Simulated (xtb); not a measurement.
**Geometry relaxation of C2H10BNSi (part 1 of 4)**

System: C2H10BNSi, SMILES [NH3+][BH2-]C1C[SiH2]1.
Method: GFN2-xTB (xtb 6.7.1).

The geometry comes from this level: GFN2-xTB.

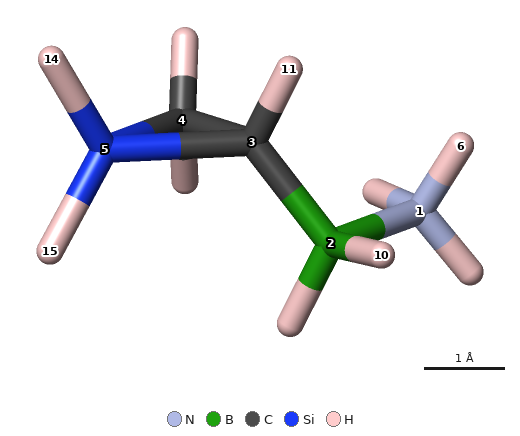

**Figure 1.** The starting structure (stick view, seen at a tilt; atoms are numbered from 1 in the order of the input).

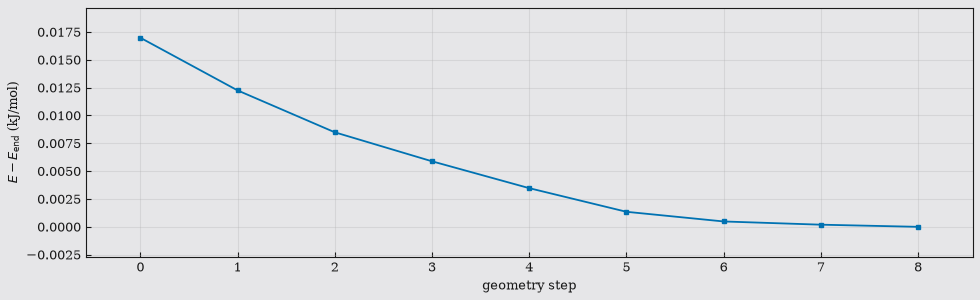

**Figure 2.** Progress of the relaxation, step by step (steps are counted from 0).

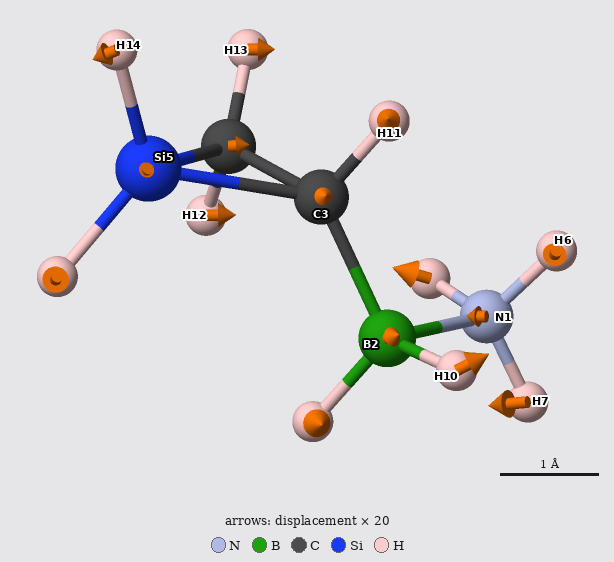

**Figure 3.** The starting structure with the displacements as orange arrows, magnified 20 times (ball-and-stick view, seen at a tilt). The two geometries are laid on each other by the best rigid fit. Over 8 geometry steps the energy falls by 0.02 kJ/mol. The largest move after the best rigid fit is that of H7, 0.024 Å. Largest moves by element: H 0.024 Å, N 0.011 Å, C 0.011 Å, B 0.010 Å, Si 0.007 Å. (Atoms are counted from 1 in the order of the input.)

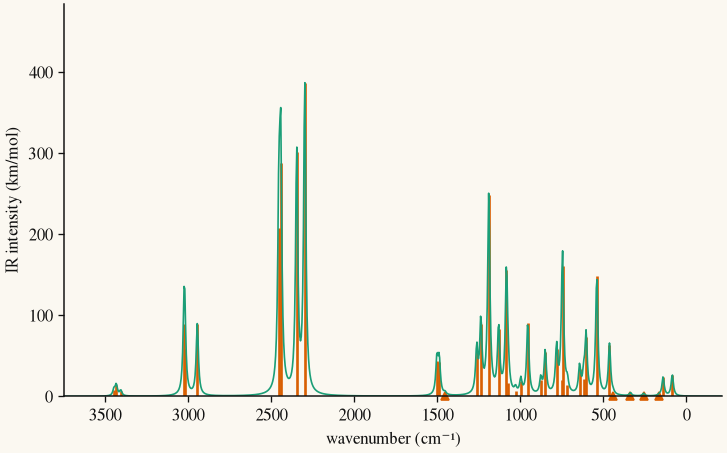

**Figure 4.** Harmonic infrared spectrum, unscaled: sticks (degenerate modes added up, dark ones marked on the axis) with a Lorentzian envelope of 16 cm⁻¹ full width, scaled to the tallest stick. 39 modes from 84 to 3446 cm⁻¹, none imaginary. The strongest line is at 2297 cm⁻¹ (387 km/mol).

The input that produced these results follows, with the program's output.

**The input (struc.xyz)**
```
15

N     -1.218180     0.693760     1.500640
B     -0.255070     1.195210     0.231590
C      0.704030    -0.066530    -0.011630
C      0.077130    -1.379770    -0.533420
Si     1.344530    -0.612750    -1.691640
H     -0.630670     0.560860     2.315860
H     -1.952150     1.364480     1.696030
H     -1.611190    -0.196670     1.213940
H     -1.014820     1.407470    -0.661830
H      0.307280     2.170390     0.623860
H      1.407620    -0.253170     0.800750
H     -0.971250    -1.327460    -0.801950
H      0.299340    -2.286570     0.017780
H      2.639210    -1.276390    -1.782370
H      0.874180     0.007140    -2.917620
```

**File .CHRG**
```
0
```

**File .UHF**
```
0
```

Run as:
```bash
xtb struc.xyz --gfn 2 --ohess vtight > xtb.out
```

**Output**
```
* xtb version 6.7.1
   ID    Z sym.   atoms
    1    7 N      1
    2    5 B      2
    3    6 C      3, 4
    4   14 Si     5
    5    1 H      6-15

           -------------------------------------------------
          |                Calculation Setup                |
           -------------------------------------------------

          program call               : xtb struc.xyz --gfn 2 --ohess vtight
          coordinate file            : struc.xyz
          omp threads                :                     1

           -------------------------------------------------
          |                 G F N 2 - x T B                 |
           -------------------------------------------------

      * Hamiltonian:
        H0-scaling (s, p, d)           1.850000    2.230000    2.230000
        zeta-weighting                 0.500000
      * Dispersion:
        s8                             2.700000
        a1                             0.520000
        a2                             5.000000
        s9                             5.000000
      * Repulsion:
        kExp                           1.500000    1.000000
        rExp                           1.000000
      * Coulomb:
        alpha                          2.000000
        third order                    shell-resolved
        anisotropic                    true
        a3                             3.000000
        a5                             4.000000
        cn-shift                       1.200000
        cn-exp                         4.000000
        max-rad                        5.000000

          ...................................................
          :                      SETUP                      :
          :.................................................:
          :  # basis functions                  36          :
          :  # atomic orbitals                  35          :
          :  # shells                           21          :
          :  # electrons                        30          :
          :  max. iterations                   250          :
          :  Hamiltonian                  GFN2-xTB          :
          :  restarted?                      false          :
          :  GBSA solvation                  false          :
          :  PC potential                    false          :
          :  electronic temp.          300.0000000     K    :
          :  accuracy                    1.0000000          :
          :  -> integral cutoff          0.2500000E+02      :
          :  -> integral neglect         0.1000000E-07      :
          :  -> SCF convergence          0.1000000E-05 Eh   :
          :  -> wf. convergence          0.1000000E-03 e    :
          :  Broyden damping             0.4000000          :
          :  net charge                          0          :
          :  unpaired electrons                  0          :
          ...................................................

 iter      E             dE          RMSdq      gap      omega  full diag
   1    -15.1660966 -0.151661E+02  0.661E+00    4.23       0.0  T
   2    -15.3643442 -0.198248E+00  0.388E+00    3.65       1.0  T
   3    -15.3753367 -0.109925E-01  0.256E+00    4.07       1.0  T
   4    -15.3905751 -0.152383E-01  0.954E-01    3.76       1.0  T
   5    -15.3939923 -0.341722E-02  0.461E-01    3.90       1.0  T
   6    -15.3942510 -0.258752E-03  0.157E-01    3.85       1.0  T
   7    -15.3944411 -0.190094E-03  0.744E-02    3.86       1.0  T
   8    -15.3944381  0.302989E-05  0.447E-02    3.86       1.0  T
   9    -15.3944438 -0.573845E-05  0.971E-03    3.85       2.7  T
  10    -15.3944446 -0.719347E-06  0.436E-03    3.85       5.9  T
  11    -15.3944448 -0.230426E-06  0.184E-03    3.85      14.0  T
  12    -15.3944448 -0.408788E-07  0.646E-04    3.85      40.0  T
  13    -15.3944448 -0.516492E-08  0.276E-04    3.85      93.5  T

   *** convergence criteria satisfied after 13 iterations ***

         #    Occupation            Energy/Eh            Energy/eV
      -------------------------------------------------------------
         1        2.0000           -0.6917722             -18.8241
       ...           ...                  ...                  ...
         9        2.0000           -0.4279289             -11.6445
        10        2.0000           -0.4146517             -11.2832
        11        2.0000           -0.4035002             -10.9798
        12        2.0000           -0.3779541             -10.2847
        13        2.0000           -0.3602156              -9.8020
        14        2.0000           -0.3549983              -9.6600
        15        2.0000           -0.3085875              -8.3971 (HOMO)
        16                         -0.1669481              -4.5429 (LUMO)
        17                         -0.1293389              -3.5195
        18                         -0.1031915              -2.8080
        19                         -0.0839658              -2.2848
        20                         -0.0527895              -1.4365
       ...                                ...                  ...
        35                          0.7745287              21.0760
      -------------------------------------------------------------
                  HL-Gap            0.1416394 Eh            3.8542 eV
             Fermi-level           -0.2377678 Eh           -6.4700 eV

 SCC (total)                   0 d,  0 h,  0 min,  0.006 sec
 SCC setup                      ...        0 min,  0.000 sec (  1.172%)
 Dispersion                     ...        0 min,  0.000 sec (  0.830%)
 classical contributions        ...        0 min,  0.000 sec (  0.270%)
 integral evaluation            ...        0 min,  0.001 sec ( 15.197%)
 iterations                     ...        0 min,  0.003 sec ( 50.484%)
 molecular gradient             ...        0 min,  0.002 sec ( 30.958%)
 printout                       ...        0 min,  0.000 sec (  0.934%)

         :::::::::::::::::::::::::::::::::::::::::::::::::::::
         ::                     SUMMARY                     ::
         :::::::::::::::::::::::::::::::::::::::::::::::::::::
         :: total energy             -15.195736960601 Eh    ::
         :: gradient norm              0.000524450381 Eh/a0 ::
         :: HOMO-LUMO gap              3.854204863834 eV    ::
         ::.................................................::
         :: SCC energy               -15.394431130983 Eh    ::
         :: -> isotropic ES            0.058855238196 Eh    ::
         :: -> anisotropic ES          0.011171821995 Eh    ::
         :: -> anisotropic XC          0.008270054541 Eh    ::
         :: -> dispersion             -0.009646190573 Eh    ::
         :: repulsion energy           0.198694170382 Eh    ::
         :: add. restraining           0.000000000000 Eh    ::
         :: total charge              -0.000000000000 e     ::
         :::::::::::::::::::::::::::::::::::::::::::::::::::::

      -----------------------------------------------------------
     |                   =====================                   |
     |                        A N C O P T                        |
     |                   =====================                   |
     |               Approximate Normal Coordinate               |
     |                Rational Function Optimizer                |
      -----------------------------------------------------------
      -----------------------------------------------------------
     |                   =====================                   |
     |                        A N C O P T                        |
     |                   =====================                   |
     |               Approximate Normal Coordinate               |
     |                Rational Function Optimizer                |
      -----------------------------------------------------------

          ...................................................
          :                      SETUP                      :
          :.................................................:
          :   optimization level         verytight          :
          :   max. optcycles                   300          :
          :   ANC micro-cycles                  20          :
          :   degrees of freedom                39          :
          :.................................................:
          :   RF solver                   davidson          :
          :   write xtbopt.log                true          :
          :   linear?                        false          :
          :   energy convergence         0.1000000E-06 Eh   :
          :   grad. convergence          0.2000000E-03 Eh/α :
          :   maxmium RF displ.          1.0000000          :
          :   Hlow (freq-cutoff)         0.1000000E-01      :
          :   Hmax (freq-cutoff)         5.0000000          :
          :   S6 in model hess.         20.0000000          :
          ...................................................

generating ANC from exact Hessian ...
Using Lindh-Hessian (1995)
 Shifting diagonal of input Hessian by    8.5306753789925575E-003
 Lowest  eigenvalues of input Hessian
    0.000000    0.000000    0.000000    0.000000    0.000000    0.000000
    0.010000    0.011314    0.013451    0.015829    0.016164    0.021072
    0.024232    0.027784    0.032138    0.032586    0.036630    0.040351
 Highest eigenvalues
    0.988979    1.022217    1.167175    1.390085    1.420717    1.438762

........................................................................
.............................. CYCLE    1 ..............................
........................................................................

 iter      E             dE          RMSdq      gap      omega  full diag
   1    -15.3944448 -0.153944E+02  0.555E-05    3.85       0.0  T
   2    -15.3944448 -0.258797E-10  0.272E-05    3.85     949.3  T
   3    -15.3944448 -0.680345E-11  0.183E-05    3.85    1409.9  T
     SCC iter.                  ...        0 min,  0.001 sec
     gradient                   ...        0 min,  0.002 sec
 * total energy  :   -15.1957370 Eh     change       -0.7188792E-09 Eh
   gradient norm :     0.0005240 Eh/α   predicted     0.0000000E+00 (-100.00%)
   displ. norm   :     0.0140978 α      lambda       -0.1682633E-05
   maximum displ.:     0.0109218 α      in ANC's #1, #2, #6, ...

........................................................................
.............................. CYCLE    2 ..............................
........................................................................

 iter      E             dE          RMSdq      gap      omega  full diag
   1    -15.3944777 -0.153945E+02  0.148E-02    3.86       0.0  T
   2    -15.3944777 -0.564972E-08  0.911E-03    3.86       2.8  T
   3    -15.3944777  0.358113E-07  0.200E-03    3.86      12.9  T
   4    -15.3944777 -0.402543E-07  0.651E-04    3.86      39.7  T
   5    -15.3944777 -0.496533E-09  0.318E-04    3.86      81.2  T
     SCC iter.                  ...        0 min,  0.001 sec
     gradient                   ...        0 min,  0.002 sec
 * total energy  :   -15.1957388 Eh     change       -0.1796712E-05 Eh
   gradient norm :     0.0001720 Eh/α   predicted    -0.8417768E-06 ( -53.15%)
   displ. norm   :     0.0214115 α      lambda       -0.1442684E-05
   maximum displ.:     0.0167126 α      in ANC's #1, #2, #9, ...

........................................................................
.............................. CYCLE    3 ..............................
........................................................................

 iter      E             dE          RMSdq      gap      omega  full diag
   1    -15.3944900 -0.153945E+02  0.148E-02    3.86       0.0  T
   2    -15.3944901 -0.135219E-07  0.912E-03    3.86       2.8  T
   3    -15.3944900  0.231644E-07  0.200E-03    3.86      12.9  T
   4    -15.3944901 -0.278408E-07  0.683E-04    3.86      37.8  T
   5    -15.3944901 -0.733419E-09  0.419E-04    3.86      61.7  T
     SCC iter.                  ...        0 min,  0.001 sec
     gradient                   ...        0 min,  0.002 sec
 * total energy  :   -15.1957402 Eh     change       -0.1453938E-05 Eh
   gradient norm :     0.0002973 Eh/α   predicted    -0.7205682E-06 ( -50.44%)
   displ. norm   :     0.0187813 α      lambda       -0.8811922E-06
   maximum displ.:     0.0149648 α      in ANC's #1, #2, #4, ...

........................................................................
.............................. CYCLE    4 ..............................
........................................................................

 iter      E             dE          RMSdq      gap      omega  full diag
   1    -15.3944764 -0.153945E+02  0.160E-02    3.86       0.0  T
   2    -15.3944764 -0.162183E-07  0.987E-03    3.86       2.6  T
   3    -15.3944764  0.326123E-07  0.237E-03    3.86      10.9  T
   4    -15.3944765 -0.380724E-07  0.712E-04    3.86      36.3  T
   5    -15.3944765 -0.569653E-09  0.508E-04    3.86      50.8  T
     SCC iter.                  ...        0 min,  0.001 sec
     gradient                   ...        0 min,  0.002 sec
 * total energy  :   -15.1957412 Eh     change       -0.9748784E-06 Eh
   gradient norm :     0.0002429 Eh/α   predicted    -0.4421035E-06 ( -54.65%)
   displ. norm   :     0.0174059 α      lambda       -0.7432407E-06
   maximum displ.:     0.0135879 α      in ANC's #1, #2, #4, ...
```

Run time: the xtb run behind this (15 atoms in its input) took 0.44 s of wall time on one thread of Intel Xeon 6975P-C (Granite Rapids). The host was shared with other jobs, which can slow a run.
